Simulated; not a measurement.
A series of calculations on CH₆Si and related structures

### Relaxation

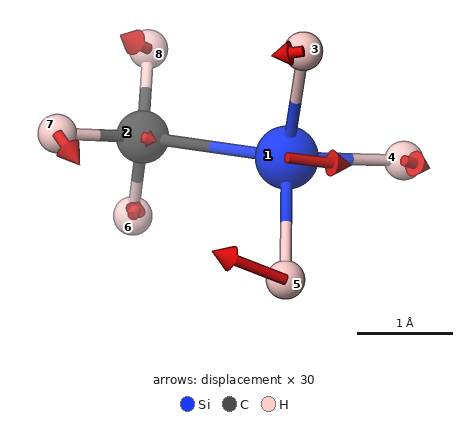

This is a relaxation of CH₆Si. The starting structure is drawn; red arrows show the displacements, magnified 30 times. The two geometries are superimposed by the best rigid fit.

The picture is a ball-and-stick view, seen from a free direction.

Method: RKS PBE0-D4/def2-TZVP.

The input:
```yaml
crystal:
  periodic: [false, false, false]
  atoms:
    - {symbol: Si, position_ang: [-0.711205, -0.624197, -0.424222]}
    - {symbol: C, position_ang: [-0.481877, 0.852314, 0.690550]}
    - {symbol: H, position_ang: [-0.878357, -1.883180, 0.345083]}
    - {symbol: H, position_ang: [0.496046, -0.807192, -1.297765]}
    - {symbol: H, position_ang: [-1.862323, -0.456083, -1.347902]}
    - {symbol: H, position_ang: [-0.353087, 1.764408, 0.103732]}
    - {symbol: H, position_ang: [-1.352784, 0.982213, 1.336880]}
    - {symbol: H, position_ang: [0.401132, 0.726212, 1.320392]}
basis:
  gaussian: {orbitals: def2-TZVP}
hamiltonian: {xc: pbe0, dispersion: d4}
relax: {f_tol: 0.005, max_steps: 200}
```

Question: What happened in the run?

Answer: The atom that moves furthest after the best rigid fit is H5 (0.031 Å). Largest moves by element: H 0.031 Å, Si 0.026 Å, C 0.006 Å. Among the contacts that change: Si1–H4 1.501 → 1.488 Å, Si1–C2 1.864 → 1.871 Å. Bond angles that change, for instance: H4–Si1–H5 106.0° → 108.2°. The energy falls by 0.19 kcal/mol in 3 geometry steps. Largest force component: 0.4 eV/Å at the start, 0.0016 eV/Å at the end.

### Relaxation

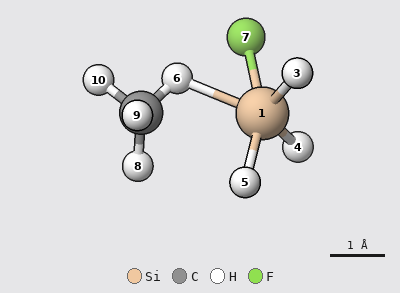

CH7FSi (started from a transition state, displaced along its imaginary mode), before the relaxation. A ball-and-stick model, seen at a tilt.

Computed with RKS PBE0-D4/def2-TZVP.

Input file:
```yaml
crystal:
  periodic: [false, false, false]
  atoms:
    - {symbol: Si, position_ang: [-0.107079, -0.878541, -0.647284]}
    - {symbol: C, position_ang: [0.002161, 0.965261, 0.683756]}
    - {symbol: H, position_ang: [-0.315656, -2.169181, 0.022840]}
    - {symbol: H, position_ang: [0.187318, -0.683656, -2.073331]}
    - {symbol: H, position_ang: [-1.592921, -0.396218, -0.662012]}
    - {symbol: H, position_ang: [0.720754, 0.306526, 0.389502]}
    - {symbol: F, position_ang: [1.560191, -0.873161, -0.243762]}
    - {symbol: H, position_ang: [-0.428820, 1.619044, -0.079647]}
    - {symbol: H, position_ang: [-0.775069, 0.599701, 1.361386]}
    - {symbol: H, position_ang: [0.749120, 1.510225, 1.248654]}
basis:
  gaussian: {orbitals: def2-TZVP}
hamiltonian: {xc: pbe0, dispersion: d4}
relax: {f_tol: 0.005, max_steps: 200}
```

> Predict the outcome.

H3 moves most after the best rigid fit: 1.19 Å. Largest moves by element: H 1.19 Å, Si 0.99 Å, C 0.89 Å, F 0.59 Å. Among the contacts that change: Si1–C2 2.277 → 4.152 Å, Si1–H6 1.779 → 3.561 Å, Si1–F7 1.715 → 1.601 Å, Si1–H5 1.562 → 1.481 Å. Bonds break: Si1–H6 (1.78 → 3.56 Å). Among the angles between lasting bonds that change: H5–Si1–F7 157.8° → 108.4°, H6–C2–H10 89.4° → 109.6°, H3–Si1–F7 91.9° → 108.2°. After 14 accepted moves (15 points after the start) the energy has fallen by 56.9 kcal/mol. Largest force component: 3.2 eV/Å at the start, 0.0012 eV/Å at the end. The line search rejected the trial step at point 8 of the run, counted from 0. The run took of the order of 70 core-seconds on a shared host.

The structure at the end:

```xyz
10

Si   -0.1443   -1.6835   -1.2242
C     0.1086    1.6725    1.2077
H    -0.4681   -3.0513   -0.7552
H     0.0003   -1.6576   -2.6987
H    -1.1810   -0.7215   -0.7842
H     0.8902    0.9763    0.9057
F     1.2548   -1.2512   -0.5770
H    -0.3249    2.1396    0.3234
H    -0.6687    1.1346    1.7505
H     0.5330    2.4422    1.8520
```

After the run, drawn alike:

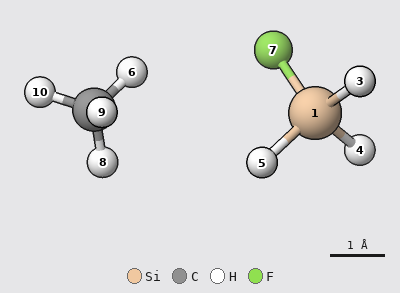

### Reaction

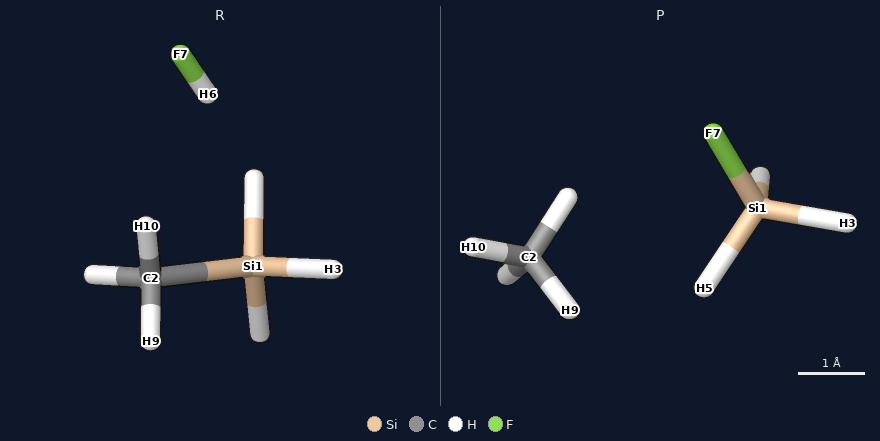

Reactant (R) and product (P) of one elementary step of CH7FSi. The picture is a stick view, seen at a tilt.

Stationary points at PBE0-D4/def2-TZVP, single-point energies with CCSD(T)/CBS (def2-TZVPP where no basis is named). The energies are electronic, without zero-point or thermal terms, and both ends are the relaxed geometries reached downhill from the saddle, with any fragments still in contact. CCSD(T)/CBS stands for a frozen-core estimate: MP2 correlation extrapolated from def2-TZVPP and def2-QZVPP, CCSD(T) minus MP2 from the smaller set.

R:
```xyz
10

Si   -0.7299   -0.6407   -0.3635
C    -0.4382    0.8284    0.7465
H    -0.7847   -1.9136    0.3991
H     0.3925   -0.7754   -1.3515
H    -1.9691   -0.4970   -1.1699
H     1.9448   -0.3320   -0.8111
F     2.7200   -0.0662   -0.3753
H    -0.3937    1.7512    0.1639
H    -1.2463    0.9233    1.4752
H     0.5047    0.7220    1.2867
```

P:
```xyz
10

Si   -0.1626   -1.6803   -1.2263
C     0.1268    1.6696    1.2100
H    -0.4938   -3.0466   -0.7580
H    -0.0254   -1.6529   -2.7015
H    -1.1901   -0.7116   -0.7794
H     0.9018    0.9683    0.9029
F     1.2428   -1.2591   -0.5855
H    -0.3079    2.1413    0.3288
H    -0.6516    1.1363    1.7558
H     0.5600    2.4350    1.8534
```

### Predict the saddle point between them and the barrier.

Counted by bonded pieces, R holds CH₆Si + HF and P holds CH₄ + SiH₃F. From R over the saddle to P, bonds form: Si1–F7 (3.50 → 1.95 → 1.60 Å), C2–H6 (3.07 → 1.32 → 1.09 Å). Bonds break: Si1–C2 (1.86 → 2.12 → 4.15 Å), H6–F7 (0.93 → 1.22 → 2.70 Å). The saddle has one imaginary mode, 988i cm⁻¹. The end P keeps a soft imaginary mode of 28i cm⁻¹, so it isn't quite a minimum. With CCSD(T)/CBS the barrier is 41.0 kcal/mol from R and 71.3 kcal/mol from P, and P lies 30.3 kcal/mol below R.

Saddle geometry:

```xyz
10

Si   -0.2411   -0.7908   -0.6176
C    -0.0583    0.9135    0.6327
H    -0.2993   -2.1231    0.0222
H     0.1919   -0.6721   -2.0269
H    -1.6909   -0.4100   -0.6954
H     0.9671    0.1444    0.3343
F     1.6497   -0.7471   -0.1332
H    -0.4609    1.6413   -0.0695
H    -0.8061    0.6235    1.3685
H     0.7480    1.4205    1.1851
```

The saddle point in the same view, with dashed sticks for the bonds that form or break:

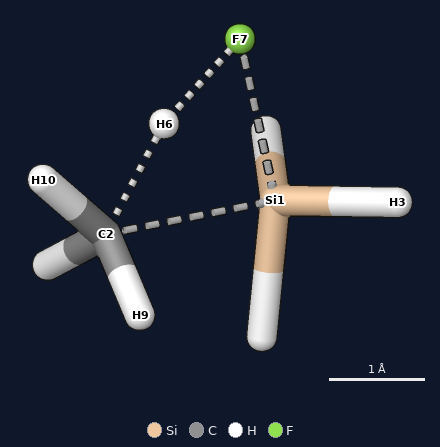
